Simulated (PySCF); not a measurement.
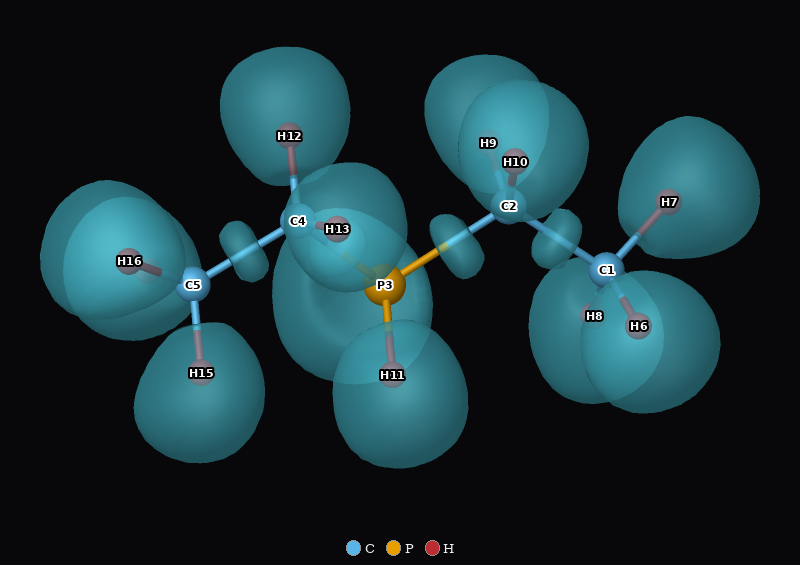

Figure. C₄H₁₁P (diethylphosphine). Isosurface of the electron localisation function at 0.85 (cyan), seen at an oblique angle. Core shells and regions of very low density are left out.

Geometry: GFN2-xTB, normal-mode sample at 300 K.

The calculation used PBE0/pcSseg-1, SCF density, gas phase, non-relativistic (PySCF).

Input

```
{"job": {"kind": "nmr", "xc": "PBE0", "basis": "pcSseg-1"}, "charge": 0, "multiplicity": 1}
C     -2.716349     0.352868    -0.124815
C     -1.446154    -0.376356     0.368205
P     -0.013401    -0.005247    -0.721694
C      1.426723    -0.304172     0.477799
C      2.705054     0.056325    -0.288416
H     -2.746480     1.425066     0.275404
H     -3.596664    -0.321819     0.299342
H     -2.912111     0.293662    -1.322423
H     -1.546307    -1.485792     0.074019
H     -1.182525    -0.339254     1.517952
H      0.244547     1.330557    -0.668951
H      1.337178    -1.391389     0.739494
H      1.321963     0.352748     1.333381
H      2.858145    -0.688382    -1.148891
H      2.759006     1.123641    -0.647444
H      3.696846    -0.023084     0.250055
```

Launched as:

```sh
OMP_NUM_THREADS=1 python probes_run.py task.json out
```

Describe the localisation domains.

Answer. At this value the surface marks out two regions between bonded C–C atoms (shared pairs), two regions between bonded C–P atoms (shared pairs), eleven regions around hydrogen nuclei and one lobe on P, pointing away from the bonds (lone pairs).

Values along some short contacts:
C–C (1.53 Å): the ELF peaks at about 0.95 between the atoms: a covalent bond. C–P (1.84 Å): the ELF peaks at about 0.95 between the atoms, as expected for a shared electron pair.

Time and hardware: the PBE0/pcSseg-1 NMR shielding run behind this (16 atoms in its input) took 22 s (wall time) on one thread of Arm Neoverse V1, with a peak memory of 0.7 GiB. The host was shared, so the time is rough.
